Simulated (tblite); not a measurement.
**Geometry relaxation of Si$_{4}$NH$_{10}$F (part 1 of 2)**

System: Si$_{4}$NH$_{10}$F.
Method: GFN2-xTB geometry optimisation, gas phase (tblite 0.8.0).

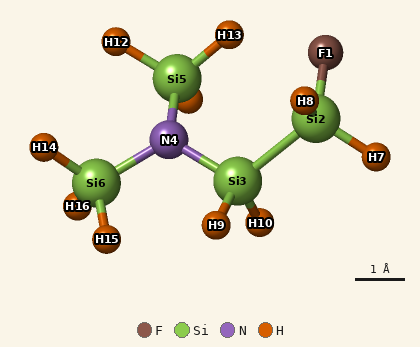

*The structure as given in the input (ball-and-stick view, seen at a tilt; atoms are numbered from 1 in the order of the input).*

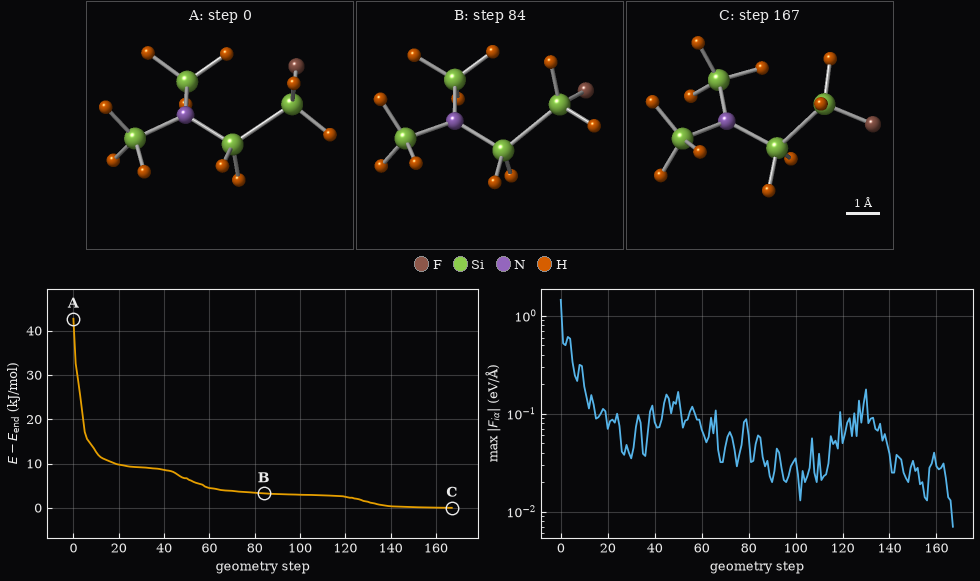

*Frames of the relaxation (ball-and-stick view, seen at a tilt) above the curves, on which the letters mark them (steps are counted from 0).*

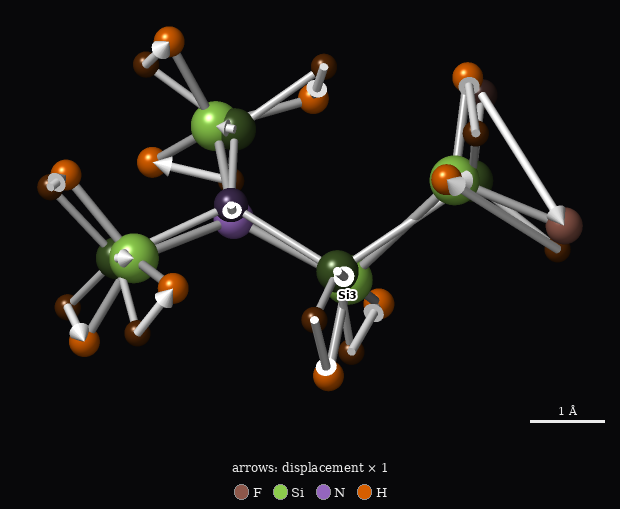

*Start (faint) and end (solid) with the displacements as white arrows, at true length (ball-and-stick view, seen at a tilt). The two geometries are laid on each other by the best rigid fit.*

The energy falls by 42.7 kJ/mol in 167 geometry steps. Largest force component: 1.5 eV/Å at the start, 0.007 eV/Å at the end. The largest move after the best rigid fit is that of H7, 2.63 Å. By element the largest moves are H 2.63 Å, F 2.47 Å, Si 0.67 Å, N 0.35 Å. Among the contacts that change: Si2–Si3 2.200 → 2.297 Å, F1–Si2 1.655 → 1.620 Å, Si5–H12 1.486 → 1.463 Å, Si2–H7 1.487 → 1.465 Å. Among the angles that change: Si3–Si2–H7 106.9° → 117.9°, Si3–Si2–H8 109.6° → 118.8°, F1–Si2–Si3 113.9° → 106.5°. (Atoms are counted from 1 in the order of the input.)

The input that produced these results follows, with the program's output.

Input file
```
{"job": {"kind": "relax", "xc": "GFN2-xTB", "basis": "xTB"}, "charge": 0, "multiplicity": 1}
F      2.406300     1.923800     0.814700
Si     2.625900     0.323200     0.455300
Si     0.843600    -0.655200    -0.384900
N     -0.671000    -0.162100     0.357000
Si    -1.029000     1.517700     0.501200
Si    -2.011700    -1.290900     0.215400
H      3.702700     0.207200    -0.563200
H      3.061000    -0.399500     1.672700
H      0.926200    -2.133600    -0.226600
H      0.747800    -0.410800    -1.827800
H     -1.452700     2.183100    -0.747000
H     -2.176000     1.675600     1.433300
H      0.130000     2.243900     1.049100
H     -2.686500    -1.533300     1.499700
H     -1.447100    -2.586500    -0.164500
H     -2.977100    -0.893700    -0.828500
```

The first line tells a small driver script what to run in tblite; the rest is the geometry in Å.

Launch command:
```bash
OMP_NUM_THREADS=1 python <driver script> task.json out
```

Log
```
step      E/eV     max force
  0    -538.50360    1.702
  1    -538.60800    0.720
  2    -538.64479    0.532
  3    -538.68374    0.797
  4    -538.72710    0.777
  5    -538.76859    0.374
  6    -538.78481    0.288
  7    -538.79206    0.292
  8    -538.79921    0.366
  9    -538.80655    0.330
 10    -538.81531    0.202
 11    -538.82250    0.192
 12    -538.82744    0.139
 13    -538.83054    0.168
 14    -538.83294    0.140
 15    -538.83512    0.125
 16    -538.83733    0.119
 17    -538.83968    0.122
 18    -538.84197    0.121
 19    -538.84378    0.125
 20    -538.84492    0.091
 21    -538.84577    0.095
 22    -538.84674    0.095
 23    -538.84787    0.098
 24    -538.84894    0.106
 25    -538.84973    0.085
 26    -538.85022    0.056
 27    -538.85055    0.058
 28    -538.85085    0.058
 29    -538.85112    0.049
 30    -538.85134    0.039
 31    -538.85160    0.069
 32    -538.85202    0.111
 33    -538.85263    0.132
 34    -538.85329    0.102
 35    -538.85378    0.044
 36    -538.85411    0.041
 37    -538.85450    0.078
 38    -538.85524    0.128
 39    -538.85639    0.145
 40    -538.85762    0.096
 41    -538.85844    0.082
 42    -538.85911    0.076
 43    -538.86013    0.117
 44    -538.86196    0.161
 45    -538.86484    0.161
 46    -538.86835    0.149
 47    -538.87198    0.146
 48    -538.87500    0.167
 49    -538.87679    0.165
 50    -538.87689    0.206
 51    -538.88059    0.127
 52    -538.88253    0.080
 53    -538.88533    0.092
 54    -538.88746    0.108
 55    -538.88904    0.110
 56    -538.89087    0.149
 57    -538.89203    0.136
 58    -538.89610    0.124
 59    -538.89816    0.117
 60    -538.89981    0.076
 61    -538.90036    0.067
 62    -538.90105    0.052
 63    -538.90199    0.065
 64    -538.90324    0.094
 65    -538.90440    0.082
 66    -538.90497    0.110
 67    -538.90555    0.051
 68    -538.90582    0.038
 69    -538.90617    0.039
 70    -538.90636    0.060
 71    -538.90701    0.082
 72    -538.90766    0.069
 73    -538.90823    0.058
 74    -538.90854    0.043
 75    -538.90874    0.038
 76    -538.90896    0.051
 77    -538.90934    0.056
 78    -538.90991    0.083
 79    -538.91042    0.090
 80    -538.91097    0.068
 81    -538.91127    0.041
 82    -538.91163    0.035
 83    -538.91187    0.049
 84    -538.91236    0.064
 85    -538.91272    0.064
 86    -538.91304    0.045
 87    -538.91329    0.036
 88    -538.91353    0.038
 89    -538.91373    0.027
 90    -538.91391    0.023
 91    -538.91410    0.027
 92    -538.91423    0.046
 93    -538.91443    0.042
 94    -538.91459    0.029
 95    -538.91475    0.022
 96    -538.91480    0.024
 97    -538.91494    0.025
 98    -538.91509    0.030
 99    -538.91534    0.035
100    -538.91557    0.037
101    -538.91570    0.025
102    -538.91575    0.018
103    -538.91579    0.033
104    -538.91585    0.025
105    -538.91601    0.024
106    -538.91625    0.031
107    -538.91636    0.071
108    -538.91660    0.036
109    -538.91673    0.030
110    -538.91687    0.042
111    -538.91696    0.023
112    -538.91704    0.024
113    -538.91748    0.029
114    -538.91770    0.035
115    -538.91791    0.076
116    -538.91812    0.057
117    -538.91838    0.068
118    -538.91879    0.050
119    -538.91914    0.137
120    -538.92029    0.052
121    -538.92135    0.091
122    -538.92255    0.123
123    -538.92251    0.112
124    -538.92423    0.079
125    -538.92492    0.133
126    -538.92606    0.076
127    -538.92773    0.169
128    -538.93002    0.097
129    -538.93085    0.168
130    -538.93192    0.205
131    -538.93399    0.098
132    -538.93495    0.100
133    -538.93592    0.104
134    -538.93752    0.104
135    -538.93866    0.093
136    -538.93950    0.096
137    -538.94044    0.066
138    -538.94133    0.079
139    -538.94200    0.060
140    -538.94246    0.053
141    -538.94283    0.032
142    -538.94303    0.028
143    -538.94317    0.042
144    -538.94335    0.039
145    -538.94363    0.036
146    -538.94391    0.032
147    -538.94406    0.030
148    -538.94418    0.024
149    -538.94430    0.030
150    -538.94445    0.035
151    -538.94464    0.034
152    -538.94483    0.035
153    -538.94496    0.020
154    -538.94502    0.029
155    -538.94508    0.020
156    -538.94514    0.017
157    -538.94529    0.033
158    -538.94536    0.036
159    -538.94553    0.042
160    -538.94568    0.029
161    -538.94581    0.032
162    -538.94587    0.031
163    -538.94597    0.033
164    -538.94603    0.027
165    -538.94610    0.015
166    -538.94612    0.013
167    -538.94615    0.009
```

Trajectory as extended XYZ (Å, eV, eV/Å), 14 of the 168 frames kept, from step=0 to step=167
```
16
Properties=species:S:1:pos:R:3:forces:R:3 step=0 energy=-538.50360
F     2.4063    1.9238    0.8147    0.6140  -1.1600  -0.2280
Si    2.6259    0.3232    0.4553    1.2120   0.9070   0.7030
Si    0.8436   -0.6552   -0.3849   -1.4570  -0.7590  -0.4440
N    -0.6710   -0.1621    0.3570   -0.0440  -0.7940  -0.3990
Si   -1.0290    1.5177    0.5012   -0.4370   1.1040   0.5260
Si   -2.0117   -1.2909    0.2154   -0.1660  -0.2240  -0.0080
H     3.7027    0.2072   -0.5632   -0.1450   0.3520   0.4390
H     3.0610   -0.3995    1.6727    0.1190   0.5130  -0.1350
H     0.9262   -2.1336   -0.2266    0.0200   0.3500  -0.0190
H     0.7478   -0.4108   -1.8278   -0.0660  -0.0560  -0.2260
H    -1.4527    2.1831   -0.7470    0.1090  -0.2100  -0.0140
H    -2.1760    1.6756    1.4333    0.2740  -0.1920  -0.1740
H     0.1300    2.2439    1.0491   -0.3330  -0.2460  -0.1100
H    -2.6865   -1.5333    1.4997    0.1070   0.3170  -0.0590
H    -1.4471   -2.5865   -0.1645    0.0260   0.0390  -0.0500
H    -2.9771   -0.8937   -0.8285    0.1680   0.0610   0.1960
16
Properties=species:S:1:pos:R:3:forces:R:3 step=13 energy=-538.83054
F     2.5896    1.8542    0.8296   -0.0050   0.0260  -0.0060
Si    2.6990    0.2795    0.4797   -0.1550  -0.0050  -0.0650
Si    0.8091   -0.6440   -0.4561   -0.0940   0.0370   0.0210
N    -0.7259   -0.1797    0.2507    0.0210   0.0080  -0.0190
Si   -1.1011    1.5095    0.5203    0.0400  -0.0530  -0.0530
Si   -2.0591   -1.3123    0.2039    0.0530   0.0410   0.0020
H     3.7972    0.2983   -0.4820    0.0900  -0.0320   0.0030
H     3.1796   -0.2570    1.7518    0.0110  -0.0080  -0.0040
H     0.8877   -2.0989   -0.2513    0.0540  -0.0170  -0.0180
H     0.6850   -0.4498   -1.9199    0.0840   0.0350   0.0810
H    -1.4520    2.1268   -0.7657   -0.0550   0.0070   0.0370
H    -2.2123    1.5964    1.4667   -0.0150  -0.0600  -0.0400
H     0.0814    2.1583    1.0670    0.0270  -0.0140   0.0370
H    -2.6646   -1.3841    1.5351    0.0210   0.0740  -0.0310
H    -1.4927   -2.6054   -0.1661   -0.0530  -0.0290   0.0160
H    -3.0286   -0.8829   -0.8076   -0.0250  -0.0110   0.0390
16
Properties=species:S:1:pos:R:3:forces:R:3 step=26 energy=-538.85022
F     2.5943    1.8691    0.7938    0.0030  -0.0340  -0.0170
Si    2.7038    0.2866    0.4720    0.0070  -0.0260  -0.0020
Si    0.8216   -0.6464   -0.4670    0.0400   0.0080   0.0020
N    -0.7233   -0.1915    0.2105    0.0130   0.0070  -0.0060
Si   -1.1061    1.4879    0.5144   -0.0050   0.0020   0.0010
Si   -2.0721   -1.3032    0.2066    0.0060   0.0030   0.0000
H     3.8430    0.2748   -0.4512   -0.0380  -0.0070   0.0390
H     3.1732   -0.2459    1.7541   -0.0290   0.0410  -0.0250
H     0.9253   -2.1042   -0.2782   -0.0200   0.0290  -0.0320
H     0.7592   -0.4047   -1.9233    0.0040  -0.0070   0.0020
H    -1.4931    2.1401   -0.7419    0.0100   0.0040  -0.0020
H    -2.2346    1.5180    1.4439    0.0120  -0.0040   0.0090
H     0.0727    2.1179    1.0924   -0.0120  -0.0020   0.0070
H    -2.6478   -1.2795    1.5519    0.0020  -0.0140  -0.0160
H    -1.5570   -2.6250   -0.1358    0.0000   0.0020   0.0290
H    -3.0666   -0.8853   -0.7860    0.0060  -0.0020   0.0110
16
Properties=species:S:1:pos:R:3:forces:R:3 step=39 energy=-538.85639
F     2.5833    1.8710    0.7282    0.0070  -0.0130  -0.0280
Si    2.6895    0.2751    0.4794   -0.0690  -0.0140  -0.0160
Si    0.8231   -0.6439   -0.5083    0.0280   0.1210   0.0740
N    -0.7171   -0.1886    0.1819    0.0280   0.0290   0.0270
Si   -1.0988    1.4874    0.5207    0.0010  -0.0500  -0.0340
Si   -2.0617   -1.3057    0.2188    0.0480   0.0270  -0.0090
H     3.8537    0.2119   -0.4042    0.0210  -0.0090   0.0030
H     3.1120   -0.1907    1.7997   -0.0230  -0.0040   0.0130
H     0.8982   -2.1016   -0.3701    0.0170  -0.0830   0.0050
H     0.7930   -0.3723   -1.9577   -0.0370   0.0310  -0.0410
H    -1.4851    2.1580   -0.7271    0.0180  -0.0020   0.0240
H    -2.2252    1.4855    1.4524   -0.0110   0.0160   0.0060
H     0.0650    2.1194    1.1272    0.0050  -0.0210  -0.0150
H    -2.6389   -1.2616    1.5602   -0.0100   0.0090   0.0390
H    -1.5457   -2.6388   -0.0685    0.0080  -0.0070  -0.0190
H    -3.0528   -0.8961   -0.7766   -0.0290  -0.0290  -0.0300
```

Time and hardware: the GFN2-xTB geometry optimisation behind this (16 atoms in its input) took 1.4 s (wall time) on one thread of Arm Neoverse V1, with a peak memory of 0.18 GiB. The host was shared with other jobs.
